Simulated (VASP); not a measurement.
**TaN with and without spin-orbit coupling**

What does spin-orbit coupling change in TaN, and what does it cost? All runs use PBE. Left out of this account: 1 further run (fields: a reference on another mesh). The start is a computed cell from the Materials Project.

Calculated with VASP 6.6.1; PBE; plane waves and PAW (Ta_pv, N), in the first sound run; inputs show where later runs differ.

## Step 1: The starting structure

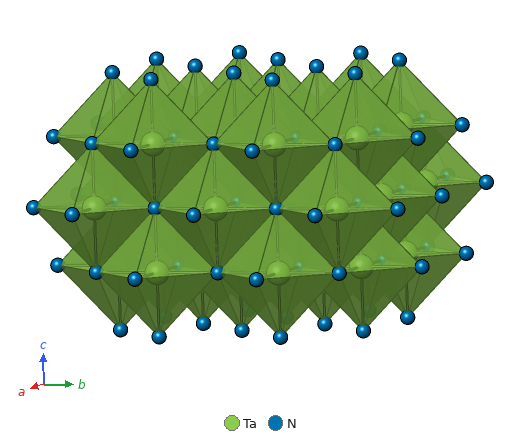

The starting structure, seen slightly off an axis (tantalum green, nitrogen blue). 2×2×1 cells are drawn. This picture shows the conventional cell, with its axes. Some periodic images of atoms are drawn too.

Structure file:

```
Ta N
1.0
     0.00000    2.21132    2.21132
     2.21132    0.00000    2.21132
     2.21132    2.21132    0.00000
Ta N
1 1
Cartesian
  2.2113 2.2113 2.2113
  0.0000 0.0000 0.0000
```

## Step 2: Band structure (PBE)

Levels along the symmetry lines show where the bands peak and cross; KPOINTS_OPT computes them in the converged potential. PBE, the usual starting point, adds the gradient of the density.

Contents of INCAR:

```
SYSTEM = TaN
PREC = Accurate
ENCUT = 520
EDIFF = 1E-06
NELM = 100
ISMEAR = -1
SIGMA = 0.05
LREAL = .FALSE.
ALGO = Normal
GGA = PE
NBANDS = 20
LASPH = .TRUE.
LORBIT = 11
LWAVE = .FALSE.
LCHARG = .FALSE.
KPAR = 2
```

Contents of POSCAR:

```
TaN
1.0
    0.0000000000      2.2113230000      2.2113230000
    2.2113230000      0.0000000000      2.2113230000
    2.2113230000      2.2113230000      0.0000000000
Ta N
1 1
Direct
    0.5000000000      0.5000000000      0.5000000000
    0.0000000000      0.0000000000      0.0000000000
```

Contents of KPOINTS:

```
Automatic mesh
0
Gamma
13 13 13
0 0 0
```

Contents of KPOINTS_OPT:

```
Line mode
16
Line-mode
Reciprocal
  0.00000000   0.00000000   0.00000000 GAMMA
  0.50000000   0.00000000   0.50000000 X

  0.50000000   0.00000000   0.50000000 X
  0.50000000   0.25000000   0.75000000 W

  0.50000000   0.25000000   0.75000000 W
  0.37500000   0.37500000   0.75000000 K

  0.37500000   0.37500000   0.75000000 K
  0.00000000   0.00000000   0.00000000 GAMMA

  0.00000000   0.00000000   0.00000000 GAMMA
  0.50000000   0.50000000   0.50000000 L

  0.50000000   0.50000000   0.50000000 L
  0.62500000   0.25000000   0.62500000 U

  0.62500000   0.25000000   0.62500000 U
  0.50000000   0.25000000   0.75000000 W

  0.50000000   0.25000000   0.75000000 W
  0.50000000   0.50000000   0.50000000 L

  0.50000000   0.50000000   0.50000000 L
  0.37500000   0.37500000   0.75000000 K

  0.62500000   0.25000000   0.62500000 U
  0.50000000   0.00000000   0.50000000 X
```

The projector-augmented-wave data sets are Ta_pv and N (PBE family, release 64).

Run with:

```sh
$ mpirun -np 2 vasp_std
```

Log:

```text
[banner, memory and clock lines left out]
running    2 mpi-ranks, on    1 nodes
 distrk:  each k-point on    1 cores,    2 groups
 distr:  one band on    1 cores,    1 groups

 POSCAR found type information on POSCAR TaN
 POSCAR found :  2 types and       2 ions
 LDA part: xc-table for (Slater+PW92), standard interpolation
 POSCAR, INCAR and KPOINTS ok, starting setup
 FFT: planning ... GRIDC
 FFT: planning ... GRID_SOFT
 FFT: planning ... GRID
 WAVECAR not read
 entering main loop
       N       E                     dE             d eps       ncg     rms          rms(c)
DAV:   1     0.995752775081E+02    0.99575E+02   -0.80634E+03  3368   0.849E+02
DAV:   2    -0.216353349295E+02   -0.12121E+03   -0.11408E+03  3792   0.260E+02
DAV:   3    -0.248476155484E+02   -0.32123E+01   -0.31733E+01  3992   0.381E+01
DAV:   4    -0.248569372271E+02   -0.93217E-02   -0.93194E-02  3660   0.219E+00
DAV:   5    -0.248569564260E+02   -0.19199E-04   -0.19198E-04  3856   0.993E-02    0.233E+01
DAV:   6    -0.219397285411E+02    0.29172E+01   -0.31369E+00  3884   0.197E+01    0.954E+00
DAV:   7    -0.218722620506E+02    0.67466E-01   -0.46945E-01  3544   0.505E+00    0.677E+00
DAV:   8    -0.218425988034E+02    0.29663E-01   -0.10299E-01  3672   0.255E+00    0.179E+00
DAV:   9    -0.218362048789E+02    0.63939E-02   -0.10512E-02  3692   0.815E-01    0.286E-01
DAV:  10    -0.218361686280E+02    0.36251E-04   -0.55059E-04  3700   0.238E-01    0.122E-01
DAV:  11    -0.218361334506E+02    0.35177E-04   -0.27328E-05  3700   0.487E-02    0.143E-02
DAV:  12    -0.218361336957E+02   -0.24511E-06   -0.38982E-06  3772   0.152E-02
   1 F= -.21836134E+02 E0= -.21833820E+02  d E =-.462785E-02
 Start KPOINTS_OPT (optional k-point list driver)
k-point batch [1-84\160]
       N       E                     dE             ncg
DAV:   1    -0.168217542154E+04   -0.44491E+05     3376
DAV:   2    -0.117208285050E+05   -0.10039E+05     3904
DAV:   3    -0.119825950913E+05   -0.26177E+03     3948
DAV:   4    -0.119833707758E+05   -0.77568E+00     3712
DAV:   5    -0.119833725289E+05   -0.17531E-02     3800
DAV:   6    -0.119833725384E+05   -0.95063E-05     3684
DAV:   7    -0.119833725385E+05   -0.11517E-06     3112
k-point batch [85-160\160]
       N       E                     dE             ncg
DAV:   1     0.354915954286E+04   -0.55944E+05     3048
DAV:   2    -0.586863180251E+04   -0.94178E+04     3520
DAV:   3    -0.612093707085E+04   -0.25231E+03     3548
DAV:   4    -0.612168496917E+04   -0.74790E+00     3248
DAV:   5    -0.612168665766E+04   -0.16885E-02     3420
DAV:   6    -0.612168666684E+04   -0.91793E-05     3236
DAV:   7    -0.612168666691E+04   -0.72680E-07     2740
```

Elapsed: 9 s, on 2 MPI ranks of Intel Xeon 6975P-C (Granite Rapids), shared host; peak memory 0.34 GiB.

The logs omit lines about the potential files and the build; timing stands in the text.

OUTCAR, selected parts (step 2):

```text
ion  position               nearest neighbor table
   1  0.500  0.500  0.500-   2 2.21   2 2.21   2 2.21   2 2.21   2 2.21   2 2.21
   2  0.000  0.000  0.000-   1 2.21   1 2.21   1 2.21   1 2.21   1 2.21   1 2.21

  LATTYP: Found a face centered cubic cell.
 ALAT       =     4.4226460000

 Subroutine GETGRP returns: Found 48 space group operations
 (whereof 48 operations were pure point group operations)

The static configuration has the point symmetry O_h .

 Found     84 irreducible k-points:

   k-points           NKPTS =     84   k-points in BZ     NKDIM =     84   number of bands    NBANDS=     20

   dimension x,y,z NGX =    24 NGY =   24 NGZ =   24
   dimension x,y,z NGXF=    48 NGYF=   48 NGZF=   48

   ENCUT  =  520.0 eV  38.22 Ry    6.18 a.u.   5.81  5.81  5.81*2*pi/ulx,y,z

   NELECT =      16.0000    total number of electrons

 k-points in reciprocal lattice and weights: Automatic mesh
   0.00000000  0.00000000  0.00000000       0.000
   0.07692308  0.00000000  0.00000000       0.004
   0.15384615  0.00000000  0.00000000       0.004
   0.23076923  0.00000000  0.00000000       0.004
   0.30769231  0.00000000  0.00000000       0.004
   0.38461538  0.00000000  0.00000000       0.004
   0.46153846  0.00000000  0.00000000       0.004
   0.07692308  0.07692308  0.00000000       0.003
   0.15384615  0.07692308  0.00000000       0.011
[...]
-0.30769231  0.46153846  0.15384615       0.011
  -0.30769231  0.46153846  0.23076923       0.011

 average (electrostatic) potential at core
       1 -35.0623       2 -61.4153

 E-fermi :   9.3999

 k-point     1 :       0.0000    0.0000    0.0000
  band No.  band energies     occupation
    ...
      8       7.2953      2.00000
      9       7.2953      2.00000
     10       7.2953      2.00000
     11       9.4151      0.84879
     12       9.4151      0.84878
     13      10.7296      0.00000
     14      18.7541      0.00000
     15      21.6791      0.00000
     16      33.2540      0.00000
     17      33.2540      0.00000
    ...

 k-point     2 :       0.0769    0.0000    0.0000
  band No.  band energies     occupation
    ...
      6       5.1025      2.00000
      7       5.1025      2.00000
      8       7.5177      2.00000
      9       7.5177      2.00000
     10       7.5900      2.00000
     11       9.9764      0.00002
     12       9.9764      0.00002
     13      11.1663      0.00000
     14      19.1862      0.00000
     15      21.6788      0.00000
    ...

 k-point     3 :       0.1538    0.0000    0.0000
  band No.  band energies     occupation
    ...
      6       4.2131      2.00000
      7       4.2131      2.00000
      8       7.9829      2.00000
      9       8.0277      2.00000
     10       8.0277      2.00000
     11      11.2560      0.00000
     12      11.2560      0.00000
     13      12.1958      0.00000
     14      20.3199      0.00000
     15      21.6783      0.00000
    ...

  Total       -0.0738197     -0.0738197     -0.0738197      0.0000000      0.0000000      0.0000000
  in kB       -5.4688534     -5.4688534     -5.4688534      0.0000000      0.0000000      0.0000000
  external PRESSURE =      -5.4688534 kB  Pullay stress =       0.0000000 kB

  energy-cutoff  :      520.00
  volume of cell :       21.63
      direct lattice vectors                 reciprocal lattice vectors
     0.000000000  2.211323000  2.211323000    -0.226108985  0.226108985  0.226108985
     2.211323000  0.000000000  2.211323000     0.226108985 -0.226108985  0.226108985
     2.211323000  2.211323000  0.000000000     0.226108985  0.226108985 -0.226108985

 POSITION                                       TOTAL-FORCE (eV/Angst)
 -----------------------------------------------------------------------------------
      2.21132      2.21132      2.21132        -0.000000      0.000000     -0.000000
      0.00000      0.00000      0.00000         0.000000     -0.000000      0.000000
 -----------------------------------------------------------------------------------
    total drift:                                0.000000     -0.000000     -0.000000

  FREE ENERGIE OF THE ION-ELECTRON SYSTEM (eV)
  ---------------------------------------------------
  free  energy   TOTEN  =       -21.8361336957 eV

  energy  without entropy=      -21.8315058485  energy(sigma->0) =      -21.83381977

 total charge
# of ion       s       p       d       tot
------------------------------------------
    1        0.269   6.212   2.427   8.908
    2        1.228   2.528   0.000   3.756
--------------------------------------------------
tot          1.497   8.739   2.427  12.664

[... 3 further parts left out ...]
```

Spin-orbit coupling is off here; with elements this heavy it splits and shifts levels by tenths of an eV or more.

Numbers from this step:

```yaml
scf_cycles: 12
electrons: 16
bands: 20
irreducible_k_points: 84
symmetry_operations: 48
free_energy_toten: -21.84 eV
energy_at_zero_smearing: -21.83 eV
fermi_energy: 9.400 eV
pressure: -0.5469 GPa
metallic: yes
```

Electronic bands along the path, in eV, zero at the Fermi level; # counts the bands kept:

```tsv
point	#1	#2	#3	#4	#5	#6	#7	#8
Γ	-3.82	-3.82	-3.82	-2.10	-2.10	-2.10	0.02	0.02
X	-6.65	-5.40	-4.64	-4.64	2.02	3.40	3.40	4.31
W	-7.40	-6.76	-6.76	-0.23	-0.23	3.42	3.87	4.36
K	-7.65	-6.80	-6.14	-2.23	2.36	2.45	4.37	4.86
Γ	-3.82	-3.82	-3.82	-2.10	-2.10	-2.10	0.02	0.02
L	-10.28	-7.50	-7.50	1.80	1.80	1.89	3.72	7.31
U	-7.65	-6.80	-6.14	-2.23	2.36	2.45	4.37	4.86
W	-7.40	-6.76	-6.76	-0.23	-0.23	3.42	3.87	4.36
L	-10.28	-7.50	-7.50	1.80	1.80	1.89	3.72	7.31
K	-7.65	-6.80	-6.14	-2.23	2.36	2.45	4.37	4.86
jump to U	-7.65	-6.80	-6.14	-2.23	2.36	2.45	4.37	4.86
X	-6.65	-5.40	-4.64	-4.64	2.02	3.40	3.40	4.31
```

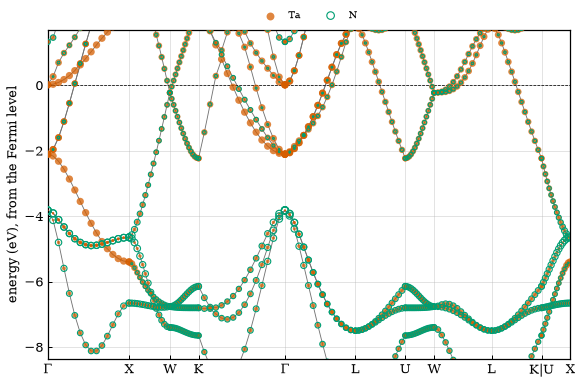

Electronic bands along the path; dots are coloured as in the legend, and their area grows with the weight.

There is no gap at this level.

## Step 3: Bands along the symmetry lines (PBE + SOC)

This step: PBE, spin-orbit coupling; plane waves and PAW (Ta_pv, N) (VASP 6.6.1).

The mesh alone shows little of the dispersion and can miss band extrema, so KPOINTS_OPT adds a path through the symmetry points after the self-consistent cycle. Spin-orbit coupling needs spinors and the noncollinear program, where each band holds one electron.

INCAR, as its differences from that of step 2:

```diff
@@ -10,4 +10,9 @@
 GGA = PE
-NBANDS = 20
+LNONCOLLINEAR = .TRUE.
+MAGMOM = 0 0 0 0 0 0
+NBANDS = 28
+GGA_COMPAT = .FALSE.
 LASPH = .TRUE.
+LSORBIT = .TRUE.
+LMAXMIX = 4
 LORBIT = 11
```

POSCAR is that of step 2.

KPOINTS is that of step 2.

KPOINTS_OPT is that of step 2.

Run with:

```sh
$ mpirun -np 2 vasp_ncl
```

Log:

```text
[... set-up lines as in an earlier step ...]
 entering main loop
       N       E                     dE             d eps       ncg     rms          rms(c)
DAV:   1     0.130330548208E+03    0.13033E+03   -0.83529E+03  4704   0.121E+03
DAV:   2    -0.186821948845E+02   -0.14901E+03   -0.14124E+03  5472   0.369E+02
DAV:   3    -0.254854722239E+02   -0.68033E+01   -0.66605E+01  5616   0.746E+01
DAV:   4    -0.255490074175E+02   -0.63535E-01   -0.63354E-01  5204   0.743E+00
DAV:   5    -0.255494572220E+02   -0.44980E-03   -0.44975E-03  5272   0.587E-01    0.238E+01
DAV:   6    -0.226212437235E+02    0.29282E+01   -0.64414E+00  5132   0.285E+01    0.956E+00
DAV:   7    -0.225433262605E+02    0.77917E-01   -0.47233E-01  5000   0.714E+00    0.698E+00
DAV:   8    -0.225160114865E+02    0.27315E-01   -0.17472E-01  5020   0.378E+00    0.195E+00
DAV:   9    -0.225076118196E+02    0.83997E-02   -0.18122E-02  5124   0.119E+00    0.316E-01
DAV:  10    -0.225075745415E+02    0.37278E-04   -0.11378E-03  5428   0.322E-01    0.306E-01
DAV:  11    -0.225075335523E+02    0.40989E-04   -0.15196E-04  5388   0.147E-01    0.367E-02
DAV:  12    -0.225075286248E+02    0.49275E-05   -0.83202E-06  5420   0.343E-02    0.899E-03
DAV:  13    -0.225075284268E+02    0.19797E-06   -0.34481E-07  3128   0.666E-03
   1 F= -.22507528E+02 E0= -.22504888E+02  d E =-.528061E-02  mag=    -0.0000    -0.0000     0.0000
 Start KPOINTS_OPT (optional k-point list driver)
k-point batch [1-84\160]
       N       E                     dE             ncg
DAV:   1     0.711526412520E+03   -0.39538E+05     4712
DAV:   2    -0.115221904729E+05   -0.12234E+05     5460
DAV:   3    -0.120504179043E+05   -0.52823E+03     5508
DAV:   4    -0.120562556985E+05   -0.58378E+01     5436
DAV:   5    -0.120563280795E+05   -0.72381E-01     5508
DAV:   6    -0.120563303770E+05   -0.22975E-02     5808
DAV:   7    -0.120563304230E+05   -0.45935E-04     5016
DAV:   8    -0.120563304243E+05   -0.13024E-05     3532
DAV:   9    -0.120563304244E+05   -0.10491E-06     3000
k-point batch [85-160\160]
       N       E                     dE             ncg
DAV:   1     0.510511082721E+04   -0.52207E+05     4272
DAV:   2    -0.599132640899E+04   -0.11096E+05     4768
DAV:   3    -0.648609526523E+04   -0.49477E+03     5336
DAV:   4    -0.649162532495E+04   -0.55301E+01     4896
DAV:   5    -0.649169807022E+04   -0.72745E-01     5384
DAV:   6    -0.649170037126E+04   -0.23010E-02     5076
DAV:   7    -0.649170043010E+04   -0.58843E-04     4844
DAV:   8    -0.649170043142E+04   -0.13147E-05     3500
DAV:   9    -0.649170043151E+04   -0.95744E-07     2872
```

Elapsed: 36 s, on 2 MPI ranks; peak memory 0.57 GiB.

From OUTCAR (step 3):

```text
The static configuration has the point symmetry O_h .

 Found     84 irreducible k-points:

   k-points           NKPTS =     84   k-points in BZ     NKDIM =     84   number of bands    NBANDS=     28

   NELECT =      16.0000    total number of electrons

 E-fermi :   9.3638

 k-point     1 :       0.0000    0.0000    0.0000
  band No.  band energies     occupation
    ...
     16       7.1338      1.00000
     17       7.1338      1.00000
     18       7.1338      1.00000
     19       7.5070      1.00000
     20       7.5070      1.00000
     21       9.4428      0.17081
     22       9.4428      0.17081
     23       9.4428      0.17081
     24       9.4428      0.17081
     25      10.7297      0.00000
    ...

 k-point     2 :       0.0769    0.0000    0.0000
  band No.  band energies     occupation
    ...
     16       7.3901      1.00000
     17       7.4058      1.00000
     18       7.4058      1.00000
     19       7.7492      1.00000
     20       7.7492      1.00000
     21       9.9970      0.00000
     22       9.9970      0.00000
     23       9.9987      0.00000
     24       9.9987      0.00000
     25      11.1677      0.00000
    ...

  Total        0.0160180      0.0160180      0.0160180      0.0000000      0.0000000      0.0000000
  in kB        1.1866781      1.1866781      1.1866781      0.0000000      0.0000000      0.0000000
  external PRESSURE =       1.1866781 kB  Pullay stress =       0.0000000 kB

 POSITION                                       TOTAL-FORCE (eV/Angst)
 -----------------------------------------------------------------------------------
      2.21132      2.21132      2.21132         0.000000     -0.000000      0.000000
      0.00000      0.00000      0.00000        -0.000000      0.000000     -0.000000
 -----------------------------------------------------------------------------------
    total drift:                               -0.000000     -0.000000     -0.000000

  FREE ENERGIE OF THE ION-ELECTRON SYSTEM (eV)
  ---------------------------------------------------
  free  energy   TOTEN  =       -22.5075284268 eV

  energy  without entropy=      -22.5022478191  energy(sigma->0) =      -22.50488812

 Spin-Orbit-Coupling matrix elements
 Ion:    1  E_soc:     -1.3277108
 Ion:    2  E_soc:     -0.0004304

 total charge
# of ion       s       p       d       tot
------------------------------------------
    1        0.270   6.212   2.435   8.917
    2        1.229   2.526   0.000   3.755
--------------------------------------------------
tot          1.498   8.739   2.435  12.672

 magnetization (x)
# of ion       s       p       d       tot
------------------------------------------
    1       -0.000   0.000  -0.000  -0.000
    2        0.000   0.000   0.000   0.000
--------------------------------------------------
tot         -0.000   0.000  -0.000  -0.000

 magnetization (y)
# of ion       s       p       d       tot
------------------------------------------
    1        0.000   0.000  -0.000   0.000
    2        0.000   0.000   0.000   0.000
--------------------------------------------------
tot          0.000   0.000  -0.000   0.000

 magnetization (z)
# of ion       s       p       d       tot
------------------------------------------
    1        0.000   0.000  -0.000   0.000
    2       -0.000   0.000   0.000   0.000
--------------------------------------------------
tot          0.000   0.000  -0.000   0.000

[... 7 parts as in an earlier step ...]

[... 5 further parts left out ...]
```

Numbers from this step:

```yaml
scf_cycles: 13
bands: 28
free_energy_toten: -22.51 eV
energy_at_zero_smearing: -22.50 eV
fermi_energy: 9.364 eV
pressure: 0.1187 GPa
```

On-site spin-orbit energy by atom:

```tsv
atom	on-site spin-orbit energy (eV)
Ta1	-1.33
N2	0.00
```

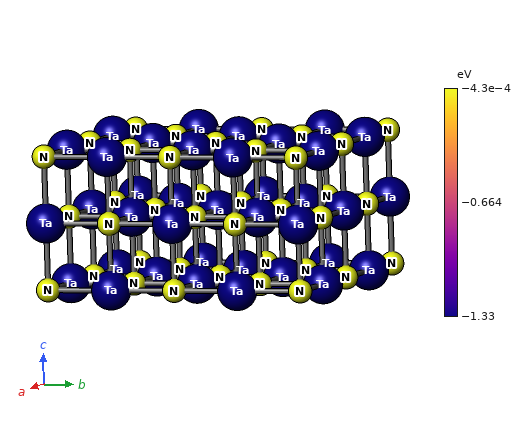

Atoms coloured by on-site spin-orbit energy. 2×2×1 conventional cells are drawn. Some periodic images of atoms are drawn too.

The electronic bands at the labelled points (eV, zero at the Fermi level; # counts the bands kept):

```tsv
point	#7	#8	#9	#10	#11	#12	#13	#14
Γ	-2.23	-2.23	-2.23	-2.23	-1.86	-1.86	0.08	0.08
X	-4.39	-4.39	2.00	2.00	3.09	3.09	3.66	3.66
W	-0.28	-0.28	-0.14	-0.14	3.25	3.25	4.09	4.09
K	-2.21	-2.21	2.22	2.22	2.56	2.56	4.46	4.46
Γ	-2.23	-2.23	-2.23	-2.23	-1.86	-1.86	0.08	0.08
L	1.66	1.66	1.73	1.73	2.14	2.14	3.76	3.76
U	-2.21	-2.21	2.22	2.22	2.56	2.56	4.46	4.46
W	-0.28	-0.28	-0.14	-0.14	3.25	3.25	4.09	4.09
L	1.66	1.66	1.73	1.73	2.14	2.14	3.76	3.76
K	-2.21	-2.21	2.22	2.22	2.56	2.56	4.46	4.46
jump to U	-2.21	-2.21	2.22	2.22	2.56	2.56	4.46	4.46
X	-4.39	-4.39	2.00	2.00	3.09	3.09	3.66	3.66
```

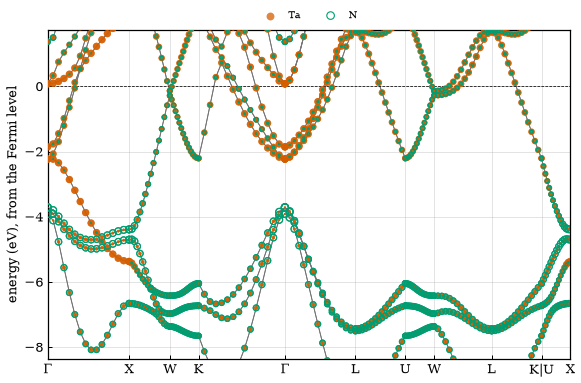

Electronic bands along the path; dots are coloured as in the legend, and their area grows with the weight.

There is no gap at this level. Without the coupling there was no gap either. The run took 4 times the core time, with 28 spinor bands against 20.

[end of part 1 of 3]

[Lines on the potential files, build, host, timing and source positions are cut from VASP's logs without a mark.]

[Logs are printed without paths, hosts, clocks, repeated set-up lines and the standing remarks that a program may print on its own settings, such as how far it seeks lower states.]

[Hosts, paths, dates, database ids (printed as entryN), source tags and the programs' standing remarks are cut or masked in the printed files.]

[A measured line is paired with the nearest computed mode of its activity, which favours agreement.]

[In band tables of VASP the shares of atoms and orbitals are scaled to a sum of 1 inside the atoms' spheres.]
